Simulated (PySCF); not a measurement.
**BSiPH₆O: one change and its effect**

System: BSiPH₆O, SMILES BP[SiH2]O.
Method of run 1: GIAO PBE0/6-31G NMR shielding, non-relativistic, gas phase (PySCF 2.14.0).

The geometry comes from this level: PBE0-D3(BJ)/def2-SVP. Text and figures count atoms from 1; the logs count them from 0 in places.

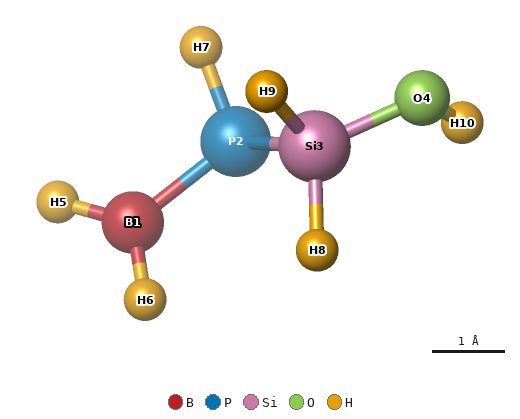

**Figure 1.** The input geometry (ball-and-stick view, seen at a tilt; atoms are numbered from 1 in the order of the input).

## Input, run 1
```
{"job": {"kind": "nmr", "xc": "PBE0", "basis": "6-31G", "pop": true}, "charge": 0, "multiplicity": 1}
B      2.007829    -0.187431    -0.676229
P      0.594611    -0.916951     0.261397
Si    -1.100741     0.547084     0.164168
O     -2.534812    -0.148152     0.640821
H      3.139023    -0.340570    -0.287511
H      1.780614     0.330663    -1.742550
H      0.972455    -1.024536     1.624476
H     -1.102727     0.978279    -1.266497
H     -0.916849     1.707419     1.074104
H     -2.786203    -0.959678     0.189020
```

The first line tells a small driver script what to run in PySCF; the rest is the geometry in Å.

Command:
```bash
OMP_NUM_THREADS=1 python <driver script> task.json out
```

Hardware: 1 CPU thread, shared host.

## Output (run 1)
```
coarse grid: 9144 points
cycle   1  E = -733.9810437267  dE =  2.408e-01  |g| = 6.789e-01  |ddm| = 2.789e+00
cycle   2  E = -733.8022757994  dE =  1.788e-01  |g| = 1.167e+00  |ddm| = 2.183e+00
cycle   3  E = -734.0774980275  dE = -2.752e-01  |g| = 7.256e-02  |ddm| = 1.588e+00
cycle   4  E = -734.0791148977  dE = -1.617e-03  |g| = 3.006e-02  |ddm| = 1.862e-01
cycle   5  E = -734.0794805453  dE = -3.656e-04  |g| = 3.749e-03  |ddm| = 5.332e-02
cycle   6  E = -734.0794845010  dE = -3.956e-06  |g| = 1.803e-03  |ddm| = 7.425e-03
final grid: 78504 points
cycle   7  E = -734.0316992568  dE = -4.471e-06  |g| = 6.733e-03  |ddm| = 2.132e-02
cycle   8  E = -734.0316880280  dE =  1.123e-05  |g| = 9.013e-03  |ddm| = 2.133e-02
cycle   9  E = -734.0317147581  dE = -2.673e-05  |g| = 6.670e-04  |ddm| = 1.293e-02
cycle  10  E = -734.0317148552  dE = -9.704e-08  |g| = 1.330e-04  |ddm| = 8.411e-04
cycle  11  E = -734.0317148610  dE = -5.831e-09  |g| = 3.031e-05  |ddm| = 2.575e-04
cycle  12  E = -734.0317148613  dE = -3.596e-10  |g| = 7.894e-06  |ddm| = 6.343e-05
converged SCF energy = -734.0317148613

GIAO shielding tensors (ppm)
atom      isotropic    diamagn.    paramagn.     s11        s22        s33       span
  0 B       41.502     198.518    -157.016    -48.247     19.542    153.212    201.458
  1 P      494.274     971.210    -476.935    312.673    569.245    600.906    288.233
  2 Si     428.527     879.377    -450.851    367.533    414.529    503.518    135.985
  3 O      318.450     393.022     -74.572    263.818    320.004    371.528    107.710
  4 H       23.917      29.334      -5.417     16.445     27.379     27.928     11.483
  5 H       23.996      30.328      -6.332     15.757     27.460     28.772     13.015
  6 H       28.845      31.841      -2.996     24.686     26.760     35.090     10.404
  7 H       26.815      29.632      -2.816     22.310     25.477     32.659     10.349
  8 H       26.976      29.059      -2.084     22.566     25.677     32.683     10.117
  9 H       32.757      29.401       3.357     24.928     28.770     44.574     19.646
```

For run 2 the input was changed thus:
```diff
-"basis": "6-31G"
+"basis": "STO-3G"
```

Predict how the results change.

The total energy of run 2 is 5298.8 kcal/mol higher, which measures the change of settings and not a stability. The HOMO goes from −7.44 to −4.18 eV. The LUMO goes from −1.50 to 2.22 eV. The dipole moment goes from 0.47 to 1.38 D. Of all shieldings, the largest change is that of P2, by +155.0 ppm. The number of SCF iterations is the same. The basis functions go from 56 to 34.

## Output (run 2)
```
coarse grid: 9144 points
cycle   1  E = -725.5179343781  dE = -1.149e-01  |g| = 5.261e-01  |ddm| = 3.579e+00
cycle   2  E = -725.4134463091  dE =  1.045e-01  |g| = 8.215e-01  |ddm| = 1.940e+00
cycle   3  E = -725.6207343693  dE = -2.073e-01  |g| = 5.452e-02  |ddm| = 1.271e+00
cycle   4  E = -725.6219531769  dE = -1.219e-03  |g| = 2.171e-02  |ddm| = 1.562e-01
cycle   5  E = -725.6221574899  dE = -2.043e-04  |g| = 1.689e-03  |ddm| = 4.325e-02
cycle   6  E = -725.6221586240  dE = -1.134e-06  |g| = 9.286e-04  |ddm| = 5.020e-03
final grid: 78504 points
cycle   7  E = -725.5875550196  dE =  1.009e-06  |g| = 5.754e-03  |ddm| = 1.854e-02
cycle   8  E = -725.5875450689  dE =  9.951e-06  |g| = 7.480e-03  |ddm| = 2.332e-02
cycle   9  E = -725.5875690253  dE = -2.396e-05  |g| = 2.061e-04  |ddm| = 1.343e-02
cycle  10  E = -725.5875690420  dE = -1.673e-08  |g| = 5.644e-05  |ddm| = 4.482e-04
cycle  11  E = -725.5875690431  dE = -1.064e-09  |g| = 8.376e-06  |ddm| = 9.123e-05
cycle  12  E = -725.5875690431  dE = -3.126e-11  |g| = 2.332e-06  |ddm| = 1.794e-05
converged SCF energy = -725.5875690431

GIAO shielding tensors (ppm)
atom      isotropic    diamagn.    paramagn.     s11        s22        s33       span
  0 B       39.441     199.635    -160.194    -74.994     31.324    161.994    236.987
  1 P      649.227     959.494    -310.268    492.523    709.563    745.594    253.071
  2 Si     534.170     869.165    -334.995    452.721    528.838    620.949    168.228
  3 O      405.938     374.273      31.665    281.800    425.399    510.615    228.815
  4 H       25.302      30.623      -5.321     17.464     28.477     29.967     12.503
  5 H       25.275      32.430      -7.155     16.590     28.228     31.005     14.415
  6 H       30.835      32.089      -1.254     25.997     28.841     37.668     11.671
  7 H       29.501      32.520      -3.019     25.005     27.631     35.867     10.862
  8 H       29.793      31.662      -1.869     25.703     27.462     36.214     10.510
  9 H       35.774      29.821       5.952     28.063     32.837     46.421     18.358
```

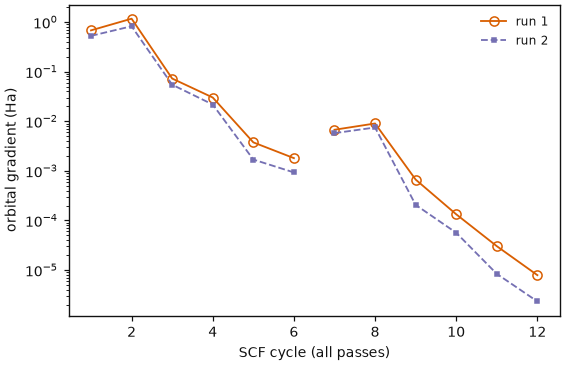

**Figure 2.** Convergence of the two runs: orbital gradient against the SCF cycle. A break in a curve parts two SCF passes (coarse and final grid). Run 1 takes 12 cycles in all, and run 2 takes 12.

## The two runs side by side

```tsv
quantity	run 1	run 2
outcome	converged	converged
total energy (hartree)	−734.031715	−725.587569
HOMO (eV)	−7.44	−4.18
LUMO (eV)	−1.50	2.22
dipole moment (D)	0.47	1.38
shielding of B1 (ppm)	41.5	39.4
shielding of P2 (ppm)	494.3	649.2
shielding of Si3 (ppm)	428.5	534.2
shielding of O4 (ppm)	318.4	405.9
shielding of H8 (ppm)	26.8	29.5
shielding of H9 (ppm)	27.0	29.8
shielding of H10 (ppm)	32.8	35.8
SCF iterations	12	12
basis functions	56	34
wall time (shared host)	6.2 s	3.4 s
```

Hardware for the timed runs behind this: one thread of Intel Xeon Platinum 8259CL. The machines were shared with other jobs.
